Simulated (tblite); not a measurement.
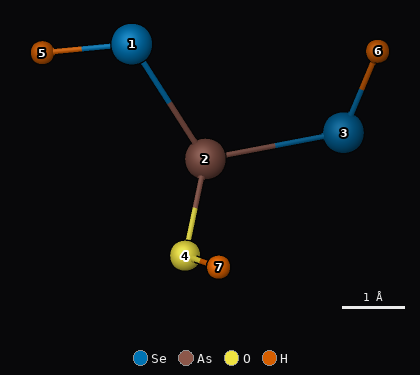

**Figure 1.** The structure as given in the input (ball-and-stick view, seen at a tilt; atoms are numbered from 1 in the order of the input).

## Geometry relaxation of AsH3Se2O

- system: AsH3Se2O
- method: GFN2-xTB geometry optimisation, gas phase (tblite 0.8.0)

## Input
```
{"job": {"kind": "relax", "xc": "GFN2-xTB", "basis": "xTB"}, "charge": 0, "multiplicity": 1}
Se     1.627261    -1.071746     0.539165
As     0.046743     0.196468    -0.715097
Se    -2.110441    -0.700559    -0.795761
O      0.157568     1.969499    -0.468552
H      2.974461    -0.889294    -0.152425
H     -2.358126    -1.806053     0.267399
H     -0.335211     2.322429     0.294679
```

The first line tells a small driver script what to run in tblite; the rest is the geometry in Å.

Hardware: 1 CPU thread, shared host.

Command:
```bash
OMP_NUM_THREADS=1 python <driver script> task.json out
```

## What the program printed
```
step      E/eV     max force
  0    -389.87318    3.296
  1    -390.12013    2.582
  2    -390.48404    1.098
  3    -390.53407    0.916
  4    -390.61028    0.866
  5    -390.65424    0.944
  6    -390.72910    0.985
  7    -390.79590    1.101
  8    -390.86847    0.955
  9    -390.95126    0.726
 10    -390.98408    0.660
 11    -391.00816    0.648
 12    -391.04457    0.657
 13    -391.05411    0.361
 14    -391.06376    0.203
 15    -391.06708    0.227
 16    -391.07060    0.263
 17    -391.07433    0.270
 18    -391.07959    0.263
 19    -391.08439    0.279
 20    -391.08807    0.225
 21    -391.09109    0.146
 22    -391.09281    0.130
 23    -391.09396    0.116
 24    -391.09520    0.116
 25    -391.09667    0.119
 26    -391.09842    0.137
 27    -391.10011    0.119
 28    -391.10120    0.091
 29    -391.10162    0.051
 30    -391.10176    0.033
 31    -391.10190    0.037
 32    -391.10213    0.068
 33    -391.10255    0.108
 34    -391.10323    0.121
 35    -391.10398    0.090
 36    -391.10441    0.049
 37    -391.10458    0.039
 38    -391.10473    0.041
 39    -391.10507    0.068
 40    -391.10585    0.115
 41    -391.10756    0.181
 42    -391.10993    0.232
 43    -391.11360    0.240
 44    -391.11874    0.231
 45    -391.11656    0.333
 46    -391.12398    0.223
 47    -391.12579    0.128
 48    -391.12794    0.101
 49    -391.12790    0.390
 50    -391.13217    0.130
 51    -391.13387    0.058
 52    -391.12965    0.460
 53    -391.13574    0.048
 54    -391.13670    0.055
 55    -391.13439    0.396
 56    -391.13834    0.041
 57    -391.13910    0.046
 58    -391.13839    0.288
 59    -391.14033    0.036
 60    -391.14080    0.040
 61    -391.14121    0.154
 62    -391.14180    0.040
 63    -391.14209    0.045
 64    -391.14268    0.058
 65    -391.14303    0.043
 66    -391.14344    0.047
 67    -391.14389    0.038
 68    -391.14372    0.131
 69    -391.14437    0.056
 70    -391.14455    0.037
 71    -391.14428    0.094
 72    -391.14471    0.030
 73    -391.14476    0.024
 74    -391.14482    0.015
 75    -391.14484    0.014
 76    -391.14490    0.031
 77    -391.14494    0.039
 78    -391.14504    0.052
 79    -391.14515    0.047
 80    -391.14529    0.029
 81    -391.14538    0.024
 82    -391.14543    0.017
 83    -391.14548    0.019
 84    -391.14556    0.027
 85    -391.14565    0.032
 86    -391.14572    0.021
 87    -391.14575    0.031
 88    -391.14577    0.014
 89    -391.14578    0.007
```

## Trajectory as extended XYZ (Å, eV, eV/Å), 30 of the 31 frames kept, from step=0 to step=89
```
7
Properties=species:S:1:pos:R:3:forces:R:3 step=0 energy=-389.87318
Se    1.6273   -1.0717    0.5392    0.6030  -0.2760   0.9850
As    0.0467    0.1965   -0.7151    1.5100   0.0990  -2.9280
Se   -2.1104   -0.7006   -0.7958   -0.8280  -0.7010   1.2300
O     0.1576    1.9695   -0.4686   -0.9220  -0.1270   1.6270
H     2.9745   -0.8893   -0.1524   -1.0740   0.2190   0.0610
H    -2.3581   -1.8061    0.2674    0.3070   0.8140  -0.5280
H    -0.3352    2.3224    0.2947    0.4040  -0.0290  -0.4470
7
Properties=species:S:1:pos:R:3:forces:R:3 step=3 energy=-390.53407
Se    1.6590   -1.0806    0.6042   -0.4140   0.3570  -0.0010
As    0.1529    0.2052   -0.9175    0.1780  -0.0560  -0.1950
Se   -2.1580   -0.7265   -0.7204    0.2750   0.8230  -0.2930
O     0.1264    1.9182   -0.4076    0.0340  -0.5910  -0.0480
H     2.8909   -0.8725   -0.1477   -0.3570   0.0940  -0.0290
H    -2.3279   -1.7578    0.2428    0.3890  -0.2600   0.4170
H    -0.3411    2.3347    0.3156   -0.1050  -0.3670   0.1490
7
Properties=species:S:1:pos:R:3:forces:R:3 step=6 energy=-390.72910
Se    1.5837   -1.0128    0.6269   -0.3470   0.2220  -0.1200
As    0.2190    0.1900   -1.0220   -0.3120  -0.2730   0.3540
Se   -2.1222   -0.6086   -0.7183    0.2160  -0.3270   0.4950
O     0.1175    1.8080   -0.3833    0.0930   0.4070   0.0130
H     2.7917   -0.8478   -0.1533   -0.1420   0.0220  -0.0130
H    -2.2322   -1.7550    0.2824    0.4380   0.6990  -0.5390
H    -0.3553    2.2470    0.3370    0.0540  -0.7500  -0.1910
7
Properties=species:S:1:pos:R:3:forces:R:3 step=9 energy=-390.95126
Se    1.4370   -0.8989    0.6311    0.4430  -0.4080   0.3770
As    0.2255    0.1301   -1.0624   -0.2320   0.1870  -0.3020
Se   -2.0401   -0.5058   -0.6556   -0.4330  -0.1410   0.1120
O     0.1466    1.7440   -0.3906    0.2970   0.5010  -0.4340
H     2.6574   -0.8173   -0.1602   -0.1800  -0.0330   0.1390
H    -2.0435   -1.6507    0.2540    0.3230   0.1740  -0.1300
H    -0.3807    2.0193    0.3532   -0.2190  -0.2810   0.2380
7
Properties=species:S:1:pos:R:3:forces:R:3 step=12 energy=-391.04457
Se    1.4350   -0.9118    0.6722   -0.2000  -0.0860   0.0020
As    0.2005    0.1385   -1.0956    0.0430   0.1930   0.1870
Se   -2.0713   -0.4758   -0.6326   -0.1840   0.1500  -0.0480
O     0.1702    1.7868   -0.4246   -0.4630  -0.0400   0.3280
H     2.6037   -0.8129   -0.1476    0.1670  -0.0320  -0.0030
H    -1.9410   -1.6129    0.2377    0.2340  -0.0770   0.0410
H    -0.3949    1.9089    0.3599    0.4030  -0.1080  -0.5070
7
Properties=species:S:1:pos:R:3:forces:R:3 step=15 energy=-391.06708
Se    1.4116   -0.9172    0.6830   -0.0680  -0.0330  -0.1180
As    0.1932    0.1520   -1.0926    0.0260  -0.0360  -0.0080
Se   -2.0899   -0.4491   -0.6250   -0.0220  -0.0600   0.1000
O     0.1586    1.7888   -0.4356   -0.0320  -0.0320  -0.1670
H     2.5905   -0.8137   -0.1407    0.0290  -0.0510   0.1030
H    -1.8768   -1.5992    0.2331    0.1100   0.0760  -0.0860
H    -0.3850    1.8590    0.3472   -0.0430   0.1370   0.1750
7
Properties=species:S:1:pos:R:3:forces:R:3 step=18 energy=-391.07959
Se    1.3827   -0.9293    0.6680    0.0300  -0.0540   0.0070
As    0.1915    0.1539   -1.0950   -0.1900  -0.0550  -0.1740
Se   -2.1059   -0.4412   -0.6029    0.1130   0.1010  -0.0630
O     0.1304    1.7891   -0.4565   -0.0080   0.0720  -0.0080
H     2.5910   -0.8249   -0.1159   -0.0250  -0.0410   0.0890
H    -1.8142   -1.5811    0.2157    0.0640  -0.1490   0.0680
H    -0.3732    1.8543    0.3559    0.0160   0.1260   0.0810
7
Properties=species:S:1:pos:R:3:forces:R:3 step=21 energy=-391.09109
Se    1.3724   -0.9582    0.6476   -0.0820   0.0100   0.0210
As    0.1679    0.1563   -1.1082   -0.0990   0.0900  -0.0330
Se   -2.1105   -0.4420   -0.5945    0.1150  -0.0570   0.0410
O     0.0975    1.8015   -0.4731    0.0110   0.0260   0.0910
H     2.6098   -0.8450   -0.0814   -0.0280  -0.0030   0.0050
H    -1.7796   -1.5941    0.2085   -0.0040  -0.0420  -0.0100
H    -0.3551    1.9022    0.3705    0.0860  -0.0240  -0.1160
7
Properties=species:S:1:pos:R:3:forces:R:3 step=24 energy=-391.09520
Se    1.3492   -0.9591    0.6451   -0.0490   0.0260  -0.0490
As    0.1501    0.1644   -1.1226    0.0970   0.0620   0.0130
Se   -2.0971   -0.4392   -0.5815   -0.0680  -0.0620   0.0420
O     0.0953    1.8055   -0.4769    0.0760   0.0260  -0.0650
H     2.5981   -0.8498   -0.0679   -0.0540   0.0010   0.0170
H    -1.7485   -1.5962    0.2034   -0.0050  -0.0660   0.0050
H    -0.3449    1.8951    0.3699    0.0030   0.0140   0.0380
7
Properties=species:S:1:pos:R:3:forces:R:3 step=27 energy=-391.10011
Se    1.3116   -0.9621    0.6292   -0.0050   0.0280  -0.0260
As    0.1430    0.1904   -1.1380    0.0360  -0.1060   0.0070
Se   -2.0945   -0.4558   -0.5563   -0.0540   0.0640  -0.0450
O     0.0993    1.8213   -0.4877    0.0290   0.0830   0.0040
H     2.5811   -0.8591   -0.0443   -0.0370   0.0110  -0.0030
H    -1.7161   -1.6189    0.1968    0.0210  -0.1120   0.0360
H    -0.3223    1.9049    0.3696    0.0100   0.0310   0.0270
7
Properties=species:S:1:pos:R:3:forces:R:3 step=30 energy=-391.10176
Se    1.3060   -0.9596    0.6236   -0.0040   0.0010   0.0320
As    0.1455    0.1912   -1.1375   -0.0140  -0.0170   0.0140
Se   -2.0950   -0.4623   -0.5556    0.0010  -0.0060   0.0110
O     0.1067    1.8302   -0.4872   -0.0050  -0.0090   0.0050
H     2.5775   -0.8594   -0.0427   -0.0100   0.0160  -0.0210
H    -1.7223   -1.6369    0.1990    0.0050   0.0010  -0.0330
H    -0.3162    1.9176    0.3699    0.0280   0.0150  -0.0080
7
Properties=species:S:1:pos:R:3:forces:R:3 step=33 energy=-391.10255
Se    1.3020   -0.9566    0.6312    0.0470   0.0000   0.0090
As    0.1425    0.1837   -1.1330   -0.0020   0.0700   0.0210
Se   -2.0964   -0.4621   -0.5525   -0.0130  -0.0160   0.0240
O     0.1096    1.8312   -0.4883    0.0170  -0.0760  -0.0740
H     2.5697   -0.8540   -0.0483   -0.0410   0.0060   0.0120
H    -1.7177   -1.6428    0.1902   -0.0080   0.0020  -0.0330
H    -0.3074    1.9214    0.3701    0.0000   0.0150   0.0420
7
Properties=species:S:1:pos:R:3:forces:R:3 step=36 energy=-391.10441
Se    1.2929   -0.9539    0.6495    0.0380   0.0250  -0.0160
As    0.1314    0.1792   -1.1201   -0.0040   0.0220  -0.0010
Se   -2.1056   -0.4704   -0.5352   -0.0040   0.0290   0.0210
O     0.1139    1.8311   -0.4996   -0.0100  -0.0180  -0.0200
H     2.5444   -0.8422   -0.0550   -0.0010  -0.0110   0.0300
H    -1.7037   -1.6700    0.1582   -0.0240  -0.0280  -0.0160
H    -0.2710    1.9470    0.3716    0.0050  -0.0190   0.0020
7
Properties=species:S:1:pos:R:3:forces:R:3 step=39 energy=-391.10507
Se    1.3002   -0.9498    0.6515   -0.0450   0.0190   0.0260
As    0.1301    0.1805   -1.1170    0.0030  -0.0500  -0.0260
Se   -2.1077   -0.4687   -0.5310    0.0030   0.0120   0.0370
O     0.1129    1.8285   -0.5025   -0.0230   0.0540   0.0320
H     2.5453   -0.8415   -0.0542    0.0670  -0.0030  -0.0150
H    -1.7129   -1.6787    0.1513   -0.0210  -0.0060  -0.0300
H    -0.2658    1.9504    0.3713    0.0160  -0.0270  -0.0260
7
Properties=species:S:1:pos:R:3:forces:R:3 step=42 energy=-391.10993
Se    1.3346   -0.8946    0.6874   -0.1800  -0.0100   0.1050
As    0.1112    0.1619   -1.0960    0.0360  -0.1090  -0.0490
Se   -2.1245   -0.4398   -0.4614    0.0500  -0.1820   0.1350
O     0.1028    1.8223   -0.5331   -0.0610   0.1380   0.1540
H     2.5547   -0.8299   -0.0528    0.1540   0.0060  -0.0940
H    -1.7730   -1.7563    0.0556   -0.0420   0.1870  -0.1120
H    -0.2037    1.9571    0.3696    0.0430  -0.0300  -0.1390
7
Properties=species:S:1:pos:R:3:forces:R:3 step=48 energy=-391.12794
Se    1.3617   -0.8044    0.7506    0.0540  -0.0180  -0.0470
As    0.0691    0.1231   -1.0585    0.0170  -0.0100   0.0380
Se   -2.1360   -0.4334   -0.2945    0.0380  -0.0200   0.0430
O     0.0725    1.8187   -0.5827   -0.0320   0.0030   0.0700
H     2.5683   -0.8118   -0.0458   -0.0670  -0.0020   0.0370
H    -1.8515   -1.8431   -0.1537   -0.0030   0.0430  -0.0410
H    -0.0819    1.9716    0.3540   -0.0060   0.0040  -0.1010
7
Properties=species:S:1:pos:R:3:forces:R:3 step=51 energy=-391.13387
Se    1.3871   -0.7716    0.7762   -0.0170  -0.0140   0.0140
As    0.0512    0.1021   -1.0286    0.0200  -0.0190   0.0050
Se   -2.1354   -0.4400   -0.2193    0.0360  -0.0250   0.0380
O     0.0530    1.8081   -0.5993   -0.0020   0.0200   0.0040
H     2.5701   -0.8015   -0.0444    0.0070  -0.0040  -0.0130
H    -1.8912   -1.8629   -0.2547   -0.0160   0.0310  -0.0260
H    -0.0325    1.9865    0.3396   -0.0280   0.0110  -0.0210
7
Properties=species:S:1:pos:R:3:forces:R:3 step=54 energy=-391.13670
Se    1.4059   -0.7506    0.7910   -0.0050  -0.0140   0.0190
As    0.0435    0.0864   -1.0097    0.0170   0.0170  -0.0030
Se   -2.1309   -0.4467   -0.1725    0.0280  -0.0340   0.0340
O     0.0401    1.8011   -0.6077    0.0100  -0.0010  -0.0080
H     2.5780   -0.7961   -0.0457    0.0000  -0.0040  -0.0100
H    -1.9257   -1.8690   -0.3164   -0.0170   0.0320  -0.0180
H    -0.0086    1.9958    0.3305   -0.0320   0.0040  -0.0140
7
Properties=species:S:1:pos:R:3:forces:R:3 step=57 energy=-391.13910
Se    1.4267   -0.7300    0.8050    0.0020  -0.0090   0.0110
As    0.0388    0.0725   -0.9921    0.0080   0.0170  -0.0010
Se   -2.1225   -0.4563   -0.1241    0.0190  -0.0350   0.0240
O     0.0279    1.7931   -0.6152    0.0210  -0.0080  -0.0320
H     2.5872   -0.7917   -0.0474   -0.0040  -0.0050  -0.0050
H    -1.9653   -1.8693   -0.3771   -0.0130   0.0310  -0.0110
H     0.0094    2.0024    0.3202   -0.0330   0.0070   0.0140
7
Properties=species:S:1:pos:R:3:forces:R:3 step=60 energy=-391.14080
Se    1.4468   -0.7120    0.8171    0.0050  -0.0010  -0.0010
As    0.0363    0.0603   -0.9763    0.0000   0.0070   0.0020
Se   -2.1116   -0.4681   -0.0791    0.0080  -0.0340   0.0140
O     0.0181    1.7855   -0.6218    0.0290  -0.0090  -0.0260
H     2.5961   -0.7882   -0.0498   -0.0040  -0.0050   0.0000
H    -2.0042   -1.8644   -0.4314   -0.0050   0.0330  -0.0050
H     0.0207    2.0076    0.3107   -0.0330   0.0090   0.0160
7
Properties=species:S:1:pos:R:3:forces:R:3 step=63 energy=-391.14209
Se    1.4691   -0.6941    0.8280    0.0060   0.0050  -0.0090
As    0.0361    0.0471   -0.9604   -0.0090  -0.0010   0.0030
Se   -2.0971   -0.4826   -0.0328   -0.0080  -0.0150   0.0110
O     0.0105    1.7768   -0.6280    0.0360  -0.0150  -0.0230
H     2.6059   -0.7854   -0.0536    0.0020  -0.0060   0.0020
H    -2.0466   -1.8519   -0.4851    0.0050   0.0180  -0.0050
H     0.0243    2.0108    0.3013   -0.0310   0.0140   0.0210
7
Properties=species:S:1:pos:R:3:forces:R:3 step=66 energy=-391.14344
Se    1.5162   -0.6610    0.8443    0.0010   0.0070  -0.0150
As    0.0394    0.0188   -0.9304   -0.0210   0.0000   0.0070
Se   -2.0645   -0.5147    0.0561   -0.0250  -0.0390  -0.0110
O     0.0054    1.7565   -0.6387    0.0390  -0.0220  -0.0100
H     2.6281   -0.7826   -0.0641    0.0140  -0.0050   0.0020
H    -2.1304   -1.8086   -0.5829    0.0170   0.0420   0.0140
H     0.0081    2.0124    0.2850   -0.0250   0.0170   0.0140
7
Properties=species:S:1:pos:R:3:forces:R:3 step=69 energy=-391.14437
Se    1.5417   -0.6484    0.8470   -0.0020  -0.0040  -0.0010
As    0.0412    0.0038   -0.9163   -0.0100  -0.0030   0.0000
Se   -2.0482   -0.5333    0.0986   -0.0120   0.0460   0.0300
O     0.0138    1.7440   -0.6425    0.0210  -0.0070   0.0160
H     2.6434   -0.7847   -0.0714    0.0130  -0.0020  -0.0050
H    -2.1677   -1.7709   -0.6243    0.0070  -0.0410  -0.0270
H    -0.0219    2.0102    0.2783   -0.0180   0.0100  -0.0140
7
Properties=species:S:1:pos:R:3:forces:R:3 step=72 energy=-391.14471
Se    1.5573   -0.6417    0.8487   -0.0020  -0.0110   0.0010
As    0.0419   -0.0053   -0.9070    0.0000   0.0000   0.0000
Se   -2.0398   -0.5435    0.1229   -0.0040   0.0250   0.0170
O     0.0197    1.7365   -0.6438    0.0070  -0.0040   0.0070
H     2.6528   -0.7856   -0.0763    0.0060   0.0010  -0.0040
H    -2.1898   -1.7497   -0.6486    0.0050  -0.0200  -0.0130
H    -0.0399    2.0101    0.2734   -0.0130   0.0090  -0.0070
7
Properties=species:S:1:pos:R:3:forces:R:3 step=75 energy=-391.14484
Se    1.5670   -0.6406    0.8492   -0.0040  -0.0130   0.0040
As    0.0418   -0.0110   -0.9006    0.0070   0.0020   0.0020
Se   -2.0355   -0.5496    0.1379    0.0050   0.0110   0.0040
O     0.0243    1.7316   -0.6438    0.0000   0.0030  -0.0020
H     2.6594   -0.7866   -0.0796    0.0010   0.0020  -0.0040
H    -2.2009   -1.7355   -0.6634    0.0010  -0.0070  -0.0010
H    -0.0538    2.0124    0.2697   -0.0090   0.0020  -0.0030
7
Properties=species:S:1:pos:R:3:forces:R:3 step=78 energy=-391.14504
Se    1.5600   -0.6564    0.8462    0.0100  -0.0030  -0.0060
As    0.0425   -0.0058   -0.9033    0.0030  -0.0030  -0.0010
Se   -2.0377   -0.5421    0.1289    0.0010   0.0260   0.0160
O     0.0272    1.7352   -0.6413    0.0140   0.0000  -0.0500
H     2.6586   -0.7872   -0.0792   -0.0130   0.0040   0.0060
H    -2.1877   -1.7425   -0.6510   -0.0030  -0.0250  -0.0120
H    -0.0606    2.0195    0.2691   -0.0130   0.0010   0.0470
7
Properties=species:S:1:pos:R:3:forces:R:3 step=81 energy=-391.14538
Se    1.5540   -0.6779    0.8402    0.0150   0.0110  -0.0160
As    0.0486    0.0013   -0.9111   -0.0030  -0.0100  -0.0040
Se   -2.0339   -0.5253    0.1193   -0.0160   0.0070   0.0030
O     0.0399    1.7412   -0.6393    0.0140  -0.0040   0.0060
H     2.6591   -0.7881   -0.0803   -0.0120   0.0020   0.0100
H    -2.1774   -1.7477   -0.6293    0.0050  -0.0050  -0.0020
H    -0.0881    2.0172    0.2699   -0.0020  -0.0010   0.0040
7
Properties=species:S:1:pos:R:3:forces:R:3 step=84 energy=-391.14556
Se    1.5492   -0.6816    0.8388   -0.0170   0.0070   0.0030
As    0.0499    0.0033   -0.9162   -0.0080   0.0120   0.0050
Se   -2.0414   -0.5126    0.1028   -0.0070   0.0030   0.0000
O     0.0471    1.7432   -0.6367    0.0090  -0.0230  -0.0110
H     2.6519   -0.7852   -0.0812    0.0220  -0.0030  -0.0090
H    -2.1646   -1.7577   -0.6113    0.0040  -0.0040  -0.0010
H    -0.0898    2.0114    0.2733   -0.0020   0.0090   0.0130
7
Properties=species:S:1:pos:R:3:forces:R:3 step=87 energy=-391.14575
Se    1.5301   -0.6958    0.8317    0.0020   0.0000   0.0010
As    0.0468    0.0145   -0.9273   -0.0110   0.0010   0.0050
Se   -2.0580   -0.4947    0.0705    0.0080  -0.0250  -0.0160
O     0.0530    1.7500   -0.6320    0.0050   0.0040  -0.0180
H     2.6453   -0.7852   -0.0771   -0.0010  -0.0010   0.0020
H    -2.1312   -1.7824   -0.5756    0.0000   0.0230   0.0130
H    -0.0837    2.0143    0.2792   -0.0030  -0.0010   0.0150
7
Properties=species:S:1:pos:R:3:forces:R:3 step=89 energy=-391.14578
Se    1.5323   -0.6945    0.8319    0.0030  -0.0010   0.0010
As    0.0469    0.0136   -0.9262   -0.0060  -0.0010   0.0000
Se   -2.0558   -0.4968    0.0742    0.0030  -0.0050  -0.0040
O     0.0530    1.7493   -0.6326    0.0010   0.0060   0.0030
H     2.6470   -0.7857   -0.0774   -0.0030  -0.0010   0.0020
H    -2.1351   -1.7788   -0.5792    0.0000   0.0040   0.0030
H    -0.0861    2.0137    0.2787    0.0010  -0.0030  -0.0040
```

## Summary

- outcome: converged
- total energy: −391.1458 eV
- wall time: 0.83 s
- peak memory: 0.18 GiB

Hardware: one thread of Intel Xeon 6975P-C. The machine was shared with other jobs.
